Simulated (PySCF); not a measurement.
C$_{4}$H$_{12}$N$_{2}$Si$_{2}$ (SMILES CC(C)([SiH2]N)[SiH2]C#N)

The calculation's input:

```
{"job": {"kind": "nmr", "xc": "PBE0", "basis": "pcSseg-1"}, "charge": 0, "multiplicity": 1}
C     -0.395028     1.836769    -0.902420
C     -0.083028     0.568285    -0.103658
C     -0.440935     0.817274     1.365233
Si    -1.163227    -0.862038    -0.790143
N     -1.000337    -2.188384     0.287733
Si     1.783688     0.212989    -0.261760
C      2.165562    -1.342950     0.700935
N      2.377660    -2.306811     1.284190
H     -0.167818     1.706551    -1.959085
H     -1.451213     2.090140    -0.816361
H      0.180860     2.687212    -0.535200
H      0.134118     1.648165     1.777288
H     -1.497627     1.065787     1.460083
H     -0.249030    -0.065073     1.971977
H     -2.580809    -0.496436    -0.739646
H     -0.769029    -1.094264    -2.192450
H     -1.566329    -3.005181     0.129797
H     -0.087745    -2.464957     0.614618
H      2.608086     1.264182     0.346916
H      2.197033    -0.060581    -1.641082
```

Launched as:

```sh
OMP_NUM_THREADS=1 python probes_run.py task.json out
```

Geometry: GFN2-xTB.

These are results of PySCF 2.14.0, PBE0/pcSseg-1, SCF density, gas phase, non-relativistic, not measurements.

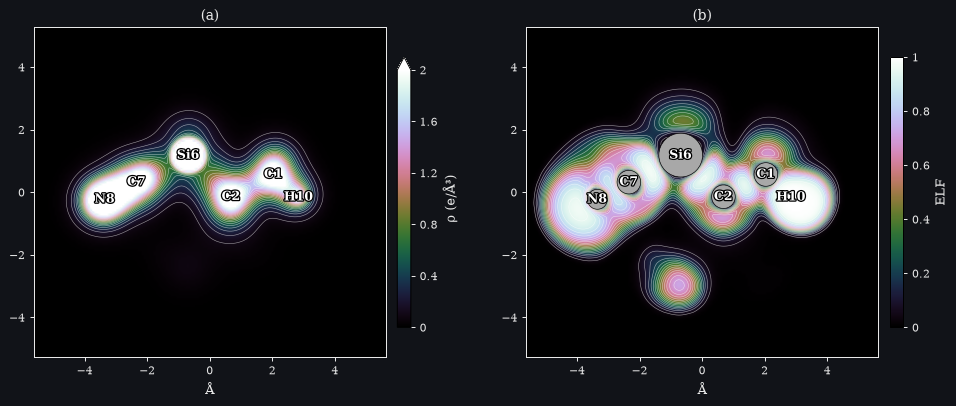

Figure 1. (a) electron density; (b) ELF on the plane of atoms C1, C2 and Si6. Grey discs cover the atomic cores in the ELF map.

What do the fields say about this system?

Answer. Atoms in the plane: C, Si, N and H.
C–N (1.15 Å): ρ is about 3.6 e/Å³ halfway; the ELF peaks at about 0.85 between the atoms; a short, multiple covalent bond.
C–C (1.53 Å): ρ is about 1.6 e/Å³ halfway; the ELF peaks at about 0.95 between the atoms: a shared electron pair.
C–Si (1.87 Å): ρ at the midpoint is about 0.88 e/Å³; the ELF peaks at about 1 between the atoms, as expected for a covalent bond.
C–Si (1.91 Å): the density is about 0.91 e/Å³ at the midpoint; the ELF peaks at about 0.95 between the atoms: a shared electron pair.
C–H (1.09 Å): the density is about 2 e/Å³ at the midpoint; the ELF climbs to about 1 towards the hydrogen, as it does in any bond to H (a covalent bond by its length).
The ELF also peaks beside N8, away from the bonds: lone-pair regions.

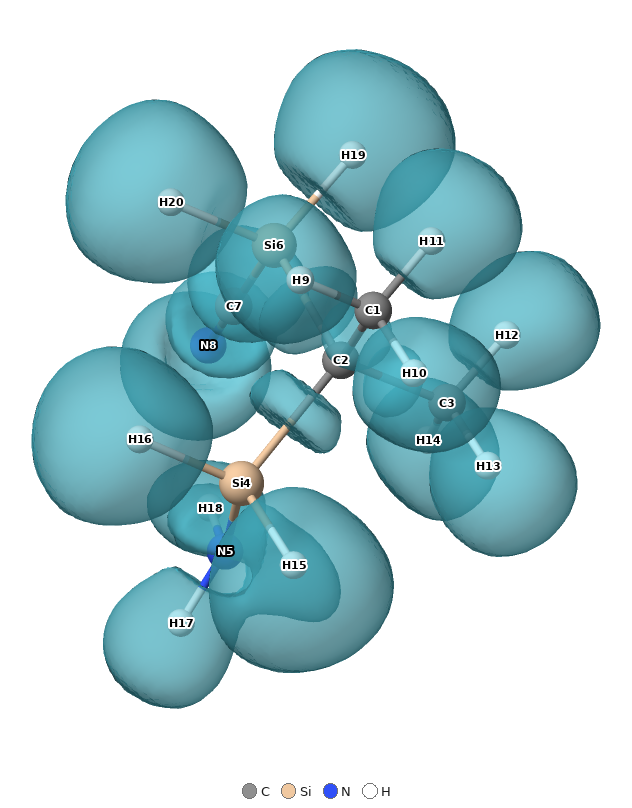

Figure 2. Isosurface of the ELF at 0.8 (cyan), seen at an oblique angle. Only the valence region is drawn (cores and ρ < 0.01 e/Å³ removed).

Where are the electrons localised?

Answer. The ELF exceeds this value in two regions between bonded C–C atoms (shared pairs), one region between bonded C–N atoms (shared pairs), three regions between bonded C–Si atoms (shared pairs), ten regions around hydrogen nuclei, one lobe on N, pointing away from the bonds (lone pairs) and one joined region spread over several atoms (H, N), in which their bonds and any lone pairs are merged.

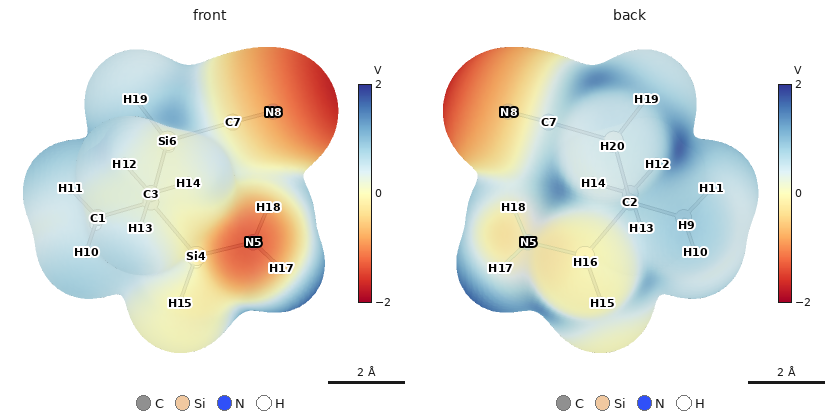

Figure 3. The molecular electrostatic potential painted on the density surface at 0.002 e/bohr³, seen from the front and from behind; red is negative and blue positive.

Describe the electrostatic potential map.

Answer. The most negative region (about −1.6 V) lies over N8, the most positive (about +1.6 V) over Si6 and H17. N8 is a likely acceptor of a hydrogen bond.

The PBE0/pcSseg-1 NMR shielding run behind this (20 atoms in its input) took 89 s of wall time on one thread of Arm Neoverse N1, with a peak memory of 1 GiB. The host was shared, so the time is rough.
